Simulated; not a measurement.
**C$_{3}$H$_{5}$ClO (SMILES CCC(=O)Cl): density, localisation and related maps**

```json
{"atom": "C", "x (Å)": "0.5352", "y (Å)": "-1.3321", "z (Å)": "-0.9119"}
{"atom": "C", "x (Å)": "-0.6671", "y (Å)": "-0.6611", "z (Å)": "-0.2673"}
{"atom": "C", "x (Å)": "-1.2370", "y (Å)": "-1.4590", "z (Å)": "0.8707"}
{"atom": "Cl", "x (Å)": "-2.6724", "y (Å)": "-0.6233", "z (Å)": "1.6153"}
{"atom": "O", "x (Å)": "-0.8594", "y (Å)": "-2.5024", "z (Å)": "1.2888"}
{"atom": "H", "x (Å)": "1.3449", "y (Å)": "-1.4777", "z (Å)": "-0.1821"}
{"atom": "H", "x (Å)": "0.9190", "y (Å)": "-0.7156", "z (Å)": "-1.7375"}
{"atom": "H", "x (Å)": "0.2683", "y (Å)": "-2.3210", "z (Å)": "-1.3123"}
{"atom": "H", "x (Å)": "-1.4911", "y (Å)": "-0.4904", "z (Å)": "-0.9823"}
{"atom": "H", "x (Å)": "-0.4299", "y (Å)": "0.3408", "z (Å)": "0.1318"}
```

Geometry: r2SCAN-D4/def2-SVP.

The calculation used an electronic-structure code, isolated molecule in a Gaussian basis; Kohn-Sham density functional theory, functional PBE0.

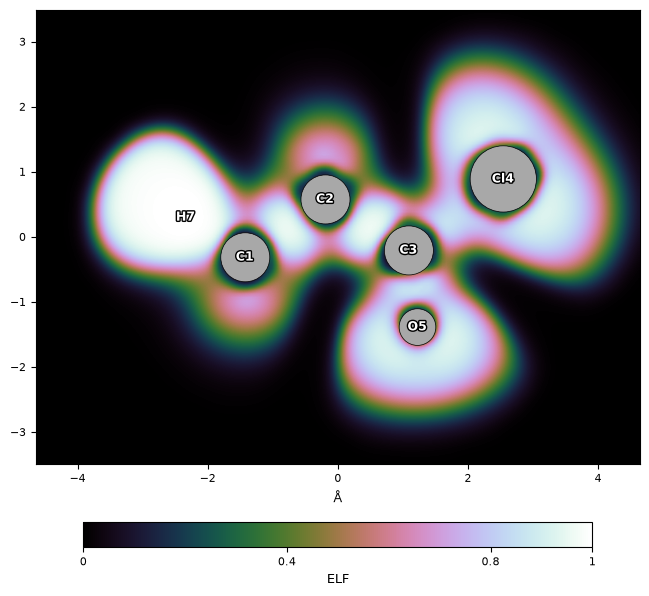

Figure 1. ELF on the plane of atoms C1, C2 and C3. Grey discs cover the atomic cores.

Read the bonding off the picture.

Answer. Atoms in the plane: C, Cl, O and H.
C–O (1.19 Å): the ELF peaks at about 0.85 between the atoms (a multiple bond).
C–C (1.50 Å): the ELF peaks at about 0.95 between the atoms; a covalent bond.
C–Cl (1.82 Å): the ELF peaks at about 0.85 between the atoms, as expected for localised, covalent bonding.
C–H (1.10 Å): the ELF climbs to about 1 towards the hydrogen, as it does in any bond to H; a covalent bond by its length.
The ELF also peaks beside O5 and Cl4, away from the bonds: lone-pair regions.

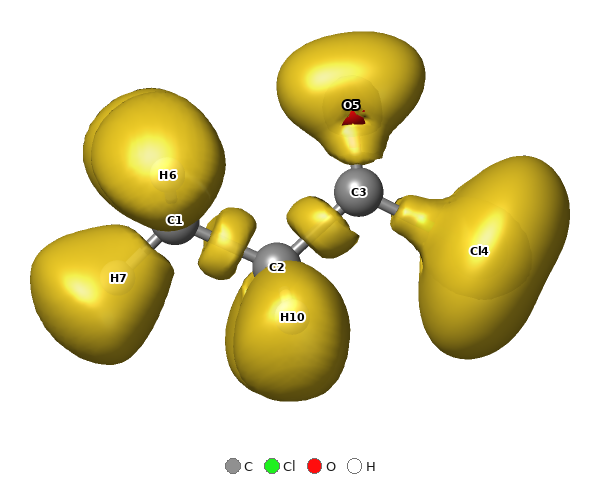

Figure 2. Isosurface of the electron localisation function at 0.75 (yellow), seen across its widest extent. Only the valence region is drawn (cores and ρ < 0.01 e/Å³ removed).

Describe the localisation domains.

Answer. The surface consists of two regions between bonded C–C atoms (shared pairs), five regions around hydrogen nuclei, one region on Cl in which the atom's valence shell and bonds are merged and one region on O in which the atom's valence shell and bonds are merged.

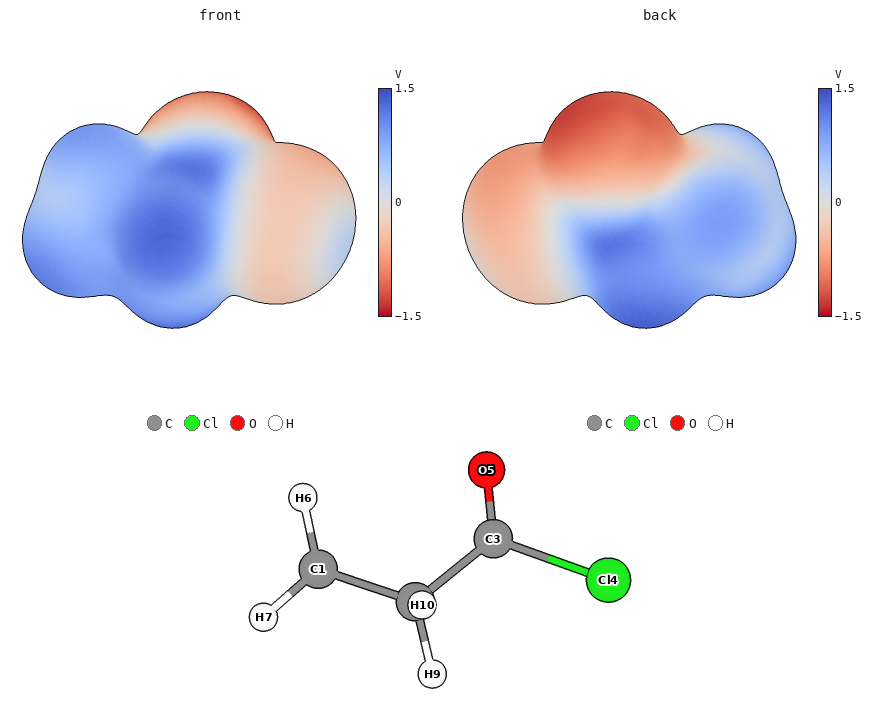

Figure 3. The electrostatic potential painted on the density surface at 0.002 e/bohr³, seen from the front and from behind; the colour scale runs from red (negative) to blue (positive). The bare structure is drawn below in the same view.

Which sites attract a positive test charge, and which a negative one?

Answer. A positive charge is drawn to the negative regions and a negative charge to the positive ones. The most negative region (about −1.3 V) lies over O5, the most positive (about +1.3 V) over H9 and H10. Cl4 shows a σ-hole: about +0.3 V at the tip opposite its bond, against about −0.4 V on its flanks. O5 is a likely acceptor of a hydrogen bond.

The run behind this (10 atoms in its input) took 7.2 s (wall time) on 2 threads of Intel Xeon at 2.7 GHz. The command was `dft run input.yaml --threads 2 --pin off --max-ram 4350MiB --events-out events.jsonl --progress --plain --runs-dir runs`. The host was shared, and the program was a development build.
